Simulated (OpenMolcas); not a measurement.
**Single-point calculation of HCl (charge +1)**

HCl, charge +1, multiplicity 2, computed with CASSCF/3-21G (OpenMolcas 26.06).

The geometry is that of the parent species in another charge or spin state. The geometry comes from this level: PBE0-D4/def2-TZVP.

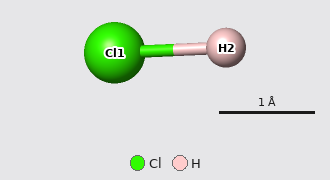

Fig. 1: The input geometry (ball-and-stick view, seen at a tilt; atoms are numbered from 1 in the order of the input). Bond lengths as drawn: Cl–H 1.28 Å.

## Input file
```
>>> EXPORT MOLCAS_PRINT=2

&GATEWAY
 BasLib = $CurrDir
 Coord
 2
 bohr
 Cl     1.03179046    -0.33731611     0.53063510
 H     -1.03179046     0.33731611    -0.53063510
 Basis = 3-21G
 Group = NoSym

&SEWARD

&RASSCF
 FileOrb = $CurrDir/step1.RasOrb
 Spin = 2
 Nactel = 3 0 0
 Inactive = 7
 Ras2 = 3
 OrbListing = Nothing
 OrbAppear = Compact
```

Command:
```bash
export MOLCAS_MEM=1860
pymolcas step2.input > step2.log
```

## Output
```
--- Start Module: gateway ---

                                              &GATEWAY

                       available to each process: 1.9 GB of memory, 1 thread

 Basis Set     1 Label: CL.3-21G
 Basis set is read from library:.
 basistype.tbl is not found

 Basis Set     2 Label: H.3-21G
 Basis set is read from library:.
 basistype.tbl is not found

++    Symmetry information:
      ---------------------

                    Character Table for C1

                             E
                    a        1  x, y, xy, Rz, z, xz, Ry, yz, Rx, I
--

++    Basis set information:
      ----------------------

      Basis set label: CL.3-21G.........

      Electronic valence basis set:
      ------------------
      Associated Effective Charge  17.000000 au
      Associated Actual Charge     17.000000 au
      Nuclear Model: Point charge

      Shell  nPrim  nBasis  Cartesian Spherical Contaminant
         s       9       4        X
         p       6       3        X

      Basis set label: H.3-21G.........

      Electronic valence basis set:
      ------------------
      Associated Effective Charge   1.000000 au
      Associated Actual Charge      1.000000 au
      Nuclear Model: Point charge

      Shell  nPrim  nBasis  Cartesian Spherical Contaminant
         s       3       2        X
--

++    Molecular structure info:
      -------------------------

                    ************************************************
                    **** Cartesian Coordinates / bohr, angstrom ****
                    ************************************************

     Center  Label                x              y              z                     x              y              z
        1      CL1              1.031790      -0.337316       0.530635              0.546000      -0.178500       0.280800
        2      H2              -1.031790       0.337316      -0.530635             -0.546000       0.178500      -0.280800
--

            Nuclear Potential Energy              7.03477697 au

--- Stop Module: gateway /rc=_RC_ALL_IS_WELL_ ---

--- Start Module: seward ---

                                              &SEWARD

                       available to each process: 1.9 GB of memory, 1 thread

               SEWARD will generate:
                  Multipole Moment integrals up to order  2
                  Kinetic Energy integrals
                  Nuclear Attraction integrals (point charge)
                  One-Electron Hamiltonian integrals
                  Velocity integrals
                  Orbital angular momentum around (  0.9740  -0.3184   0.5009 )
                  Velocity quadrupole around (  0.9740  -0.3184   0.5009 )
                  Two-Electron Repulsion integrals

                   Integrals are discarded if absolute value <: 1.00E-14
                   Integral cutoff threshold is set to       <: 1.00E-16

            Nuclear Potential Energy              7.03477697 au

      Basis set specifications :
      Symmetry species         a
      Basis functions           15

--- Stop Module: seward /rc=_RC_ALL_IS_WELL_ ---

--- Start Module: rasscf ---

                                              &RASSCF

                       available to each process: 1.9 GB of memory, 1 thread

      Header of the ONEINT file:
      --------------------------

      OrdInt status: non-squared

      Cartesian coordinates in angstrom:
      -----------------------------------------------------
      No.  Label        X            Y            Z
      -----------------------------------------------------
       1   CL1        0.54600000  -0.17850000   0.28080000
       2   H2        -0.54600000   0.17850000  -0.28080000
      -----------------------------------------------------
      Nuclear repulsion energy =    7.03477697

++    Wave function specifications:
      -----------------------------

      Number of closed shell electrons          14
      Number of electrons in active shells       3
      Max number of holes in RAS1 space          0
      Max nr of electrons in RAS3 space          0
      Number of inactive orbitals                7
      Number of active orbitals                  3
      Number of secondary orbitals               5
      Spin quantum number                      0.5
      State symmetry                             1
--

++    Orbital specifications:
      -----------------------

      Symmetry species                           1
                                                 a
      Frozen orbitals                            0
      Inactive orbitals                          7
      Active orbitals                            3
      RAS1 orbitals                              0
      RAS2 orbitals                              3
      RAS3 orbitals                              0
      Secondary orbitals                         5
      Deleted orbitals                           0
      Number of basis functions                 15
--

++    CI expansion specifications:
      ----------------------------

      Number of CSFs                             8
      Number of determinants                     9
      Number of root(s) required                 1
      Root chosen for geometry opt.              1
      CI root used                               1

      highest root included in the CI            1
      max. size of the explicit Hamiltonian      8
--

++    Optimization specifications:
      ----------------------------

      RASSCF algorithm: Conventional
      Maximum number of macro iterations       200
      Maximum number of SX iterations          100
      Threshold for RASSCF energy            1.000E-08
      Threshold for max MO rotation          1.000E-01
      Threshold for max BLB element          1.000E-04
      Level shift parameter                  5.000E-01
      Make Quasi-Newton update
--

      The MO-coefficients are taken from the file:
      step1.RasOrb
      Title: RASSCF canonical orbitals for CASPT2

      Total molecular charge    1.00

      ************************************************************************************************************************
      *                                            Wave function control section                                             *
      ************************************************************************************************************************

                                         RASSCF iterations: Energy and convergence statistics
                                         ----------------------------------------------------

          iter iter root      energy       change     param      element    value   shift minimum  type update hh:mm:ss
 Nr of preliminary CI iterations:   1
        1   1    5    1  -457.43243328    0.00E+00   2.00E-01*   6  10 1 -6.75E-04*  0.17   0.00    SX    NO    0:00:00
        2   1    5    1  -457.43250247   -6.92E-05*  5.80E-02    6  10 1 -3.64E-04*  0.17   0.00    SX    NO    0:00:00
        3   1    5    1  -457.43251655   -1.41E-05* -5.98E-02    6  10 1 -1.24E-04*  0.17   0.00    SX    NO    0:00:00
        4   1    5    1  -457.43252788   -1.13E-05* -6.75E-02   10  11 1 -8.69E-05   0.17   0.00    SX    NO    0:00:00
        5   1    5    1  -457.43254109   -1.32E-05* -8.37E-02   10  11 1 -9.80E-05   0.17   2.50    LS   YES    0:00:00
        6   1    5    1  -457.43255892   -1.78E-05* -9.97E-02   10  11 1 -1.08E-04*  0.17   2.50    LS   YES    0:00:00
        7   1    5    1  -457.43258118   -2.23E-05*  3.83E-01*   6  11 1 -1.23E-04*  0.17   2.50    QN   YES    0:00:00
        8   1    6    1  -457.43251951    6.17E-05*  2.23E-01*   8  13 1  3.55E-04*  0.17  -0.50    LS   YES    0:00:00
        9   1    6    1  -457.43254646   -2.69E-05*  1.99E-01*   6  10 1  1.74E-04*  0.17   2.50    LS   YES    0:00:00
       10   1    6    1  -457.43258890   -4.24E-05*  3.80E-01*   6  11 1 -1.16E-04*  0.17   2.50    QN   YES    0:00:00
       11   1    6    1  -457.43267387   -8.50E-05*  1.83E-01*   8  13 1  3.93E-04*  0.17   1.76    LS   YES    0:00:00
       12   1    6    1  -457.43270098   -2.71E-05* -9.78E-02    8  13 1  6.12E-04*  0.17   2.03    SX   YES    0:00:00
       13   1    7    1  -457.43286085   -1.60E-04* -1.06E-01*  10  13 1 -6.89E-04*  0.17   2.50    LS   YES    0:00:00
       14   1    7    1  -457.43322897   -3.68E-04* -1.12E-01*  10  13 1 -1.28E-03*  0.18   2.50    LS   YES    0:00:00
       15   1    7    1  -457.43384139   -6.12E-04*  3.71E-01*  10  13 1 -1.86E-03*  0.18   2.50    QN   YES    0:00:00
       16   1    8    1  -457.43401775   -1.76E-04*  2.16E-01*  10  13 1 -1.68E-03*  0.17   0.80    QN   YES    0:00:00
       17   1    8    1  -457.43437917   -3.61E-04*  1.90E-01*  10  13 1 -1.94E-03*  0.18   2.50    LS   YES    0:00:00
       18   1    8    1  -457.43477699   -3.98E-04*  1.76E-01*  10  13 1 -2.18E-03*  0.18   2.50    LS   YES    0:00:00
       19   1    8    1  -457.43524653   -4.70E-04*  3.42E-01*   7  10 1 -2.48E-03*  0.18   2.50    QN   YES    0:00:00
       20   1    7    1  -457.43410640    1.14E-03*  2.06E-01*  10  13 1 -1.77E-03*  0.18  -0.50    LS   YES    0:00:00
       21   1    9    1  -457.43479752   -6.91E-04*  1.88E-01*  10  13 1 -2.19E-03*  0.18   2.50    LS   YES    0:00:00
       22   1    8    1  -457.43538105   -5.84E-04*  1.99E-01*   7  10 1 -2.63E-03*  0.18   2.50    QN   YES    0:00:00
       23   1    8    1  -457.43498669    3.94E-04*  1.14E-01*   8  13 1  3.24E-03*  0.18  -0.50    SX   YES    0:00:00
       24   1    9    1  -457.43598846   -1.00E-03*  3.69E-01*   8  13 1  2.42E-03*  0.18   2.50    QN   YES    0:00:00
       25   1    8    1  -457.43741952   -1.43E-03*  7.47E-02    8  11 1 -4.79E-03*  0.18   1.14    QN   YES    0:00:00
       26   1    8    1  -457.43688366    5.36E-04* -2.45E-01*   8  13 1 -5.40E-03*  0.18  -0.50    QN   YES    0:00:00
       27   1    8    1  -457.43847450   -1.59E-03* -3.67E-01*   8  11 1 -6.17E-03*  0.17   2.50    QN   YES    0:00:00
       28   1    9    1  -457.43981771   -1.34E-03*  1.34E-01*   8  13 1  1.04E-02*  0.10   0.98    QN   YES    0:00:00
       29   1    8    1  -457.43922632    5.91E-04*  1.20E-01*   8  13 1  9.63E-03*  0.12  -0.50    SX   YES    0:00:00
       30   1    8    1  -457.44173081   -2.50E-03*  3.34E-01*   7  10 1 -5.90E-03*  0.11   2.50    QN   YES    0:00:00
       31   1    9    1  -457.44602570   -4.29E-03*  9.54E-02    6  10 1  1.01E-02*  0.07   0.94    QN   YES    0:00:00
       32   1    9    1  -457.44479299    1.23E-03*  7.87E-02    8  11 1 -7.57E-03*  0.09  -0.50    LS   YES    0:00:00
       33   1    9    1  -457.44584073   -1.05E-03*  1.53E-01*   6  10 1  9.52E-03*  0.08   2.50    QN   YES    0:00:00
       34   1    9    1  -457.44792898   -2.09E-03* -1.45E-01*   6  10 1  1.19E-02*  0.04   1.71    QN   YES    0:00:00
       35   1    9    1  -457.44990975   -1.98E-03* -8.11E-02    7  10 1  1.24E-02*  0.01   1.77    QN   YES    0:00:00
       36   1    8    1  -457.45110226   -1.19E-03* -2.47E-02    7  10 1  7.86E-03*  0.03   1.33    QN   YES    0:00:00
       37   1    8    1  -457.45122576   -1.24E-04*  1.07E-02    7  10 1  2.18E-03*  0.04   1.11    QN   YES    0:00:00
       38   1    8    1  -457.45123206   -6.30E-06*  3.91E-03    8  11 1  8.62E-04*  0.04   0.79    QN   YES    0:00:00
       39   1    7    1  -457.45123471   -2.64E-06*  1.32E-03    2  10 1  2.40E-04*  0.04   1.24    QN   YES    0:00:00
       40   1    7    1  -457.45123550   -7.97E-07*  1.15E-03    6  13 1 -1.26E-04*  0.04   1.87    LS   YES    0:00:00
       41   1    7    1  -457.45123572   -2.19E-07*  1.22E-03    8  11 1 -1.88E-04*  0.04   1.00    QN   YES    0:00:00
       42   1    6    1  -457.45123598   -2.59E-07*  6.94E-04    6  10 1  1.04E-04*  0.04   1.57    LS   YES    0:00:00
       43   1    6    1  -457.45123602   -3.96E-08*  3.72E-04    6  10 1  9.27E-05   0.04   1.00    QN   YES    0:00:00
       44   1    6    1  -457.45123604   -2.07E-08*  1.29E-04    6  10 1  3.29E-05   0.04   1.08    QN   YES    0:00:00
       45   1    5    1  -457.45123605   -5.23E-09  -1.75E-04    2   8 1 -1.32E-05   0.04   1.81    QN   YES    0:00:00
      Convergence after 45 iterations
       46   1    5    1  -457.45123605   -3.17E-09  -1.75E-04    2   8 1 -1.07E-05   0.04   1.81    QN   YES    0:00:00

      ************************************************************************************************************************
                                                      Wave function printout:
                       occupation of active orbitals, and spin coupling of open shells (u,d: Spin up or down)
      ************************************************************************************************************************

      Note: transformation to natural orbitals
      has been made, which may change the order of the CSFs.

      printout of CI-coefficients larger than  0.05 for root  1
      energy=    -457.451236
      conf/sym  111     Coeff  Weight
             1  2u0   0.99326 0.98657
             8  0u2   0.10946 0.01198

      Natural orbitals and occupation numbers for root  1
      sym 1:   1.974590   1.000000   0.025410

      ************************************************************************************************************************
      *                                                    Final results                                                     *
      ************************************************************************************************************************

++    Final optimization conditions:
      ------------------------------

      Average CI energy                            -457.45123605
      RASSCF energy for state  1                   -457.45123605
      Super-CI energy                                -0.00000000
      RASSCF energy change                           -0.00000000
      Max change in MO coefficients              -1.290E-04
      Max non-diagonal density matrix element    -1.751E-04
      Maximum BLB matrix element                 -1.065E-05
      (orbital pair   2,   8 in symmetry   1)
      Norm of electronic gradient            2.574E-05
--

      Final state energy(ies):
      ------------------------

::    RASSCF root number  1 Total energy:   -457.45123605
      Von Neumann Entropy (Root   1) =  0.59823

      Mulliken population analysis for root number:  1
      -----------------------------------------------

++    Molecular charges:
      ------------------

      Mulliken charges per centre
      ---------------------------

                CL1     H2
      Total   16.3211  0.6789

      N-E      0.6789  0.3211

      Total electronic charge=   17.000000

      Total            charge=    1.000000
--

      Expectation values of various properties for root number:  1
      -----------------------------------------------------------

++    Molecular properties:
      ---------------------

      Charge (e):
                      =    1.0000
      Dipole Moment (debye):
      Origin of the operator (angstrom)=    0.5154   -0.1685    0.2651
                   X= -1.8965E+00               Y=  6.2000E-01               Z= -9.7531E-01           Total=  2.2209E+00
      Center of Charge (angstrom)
                     X=    0.12057740               Y=   -0.03941935               Z=    0.06201382
      Quadrupole Moment (debye*angstrom):
      Origin of the operator (angstrom)=    0.5154   -0.1685    0.2651
                  XX= -8.8045E+00              XY= -2.4762E-01              XZ=  1.3868E+00              YY= -9.7225E+00
                  YZ= -6.0694E-01              ZZ= -1.1093E+01
      In traceless form (debye*angstrom)
                  XX=  1.6031E+00              XY= -3.7143E-01              XZ=  2.0802E+00              YY=  2.2604E-01
                  YZ= -9.1041E-01              ZZ= -1.8292E+00
--

      Mulliken spin population analysis for root number:  1
      ---------------------------------------------------

++    Molecular charges:
      ------------------

      Mulliken spin population per centre
      ---------------------------

                CL1     H2
      Total    1.0371 -0.0371

      Total electronic spin=    1.000000
--

      Average orbitals are written to the RASORB file
      Natural orbitals for root   1 are written to the RASORB.1 file
      Spin density orbitals for root   1 are written to the SPDORB.1 file

--- Stop Module: rasscf /rc=_RC_ALL_IS_WELL_ ---
--- Module rasscf spent 1 second ---

.##################.
.# Happy landing! #.
.##################.

    Timing: Wall=1.96 User=1.56 System=0.39
```

## Summary

| quantity | value |
| --- | --- |
| outcome | converged |
| total energy | −457.451236 hartree |
| CASSCF energy | −457.451236 hartree |
| basis functions | 15 |
| hardware | 1 thread of Arm Neoverse V2, 24 GiB of memory available, shared host |
| wall time | 2.1 s |
| peak memory | 0.37 GiB |

The record of the run, not the program, notes: an active orbital turned away from the chosen space.
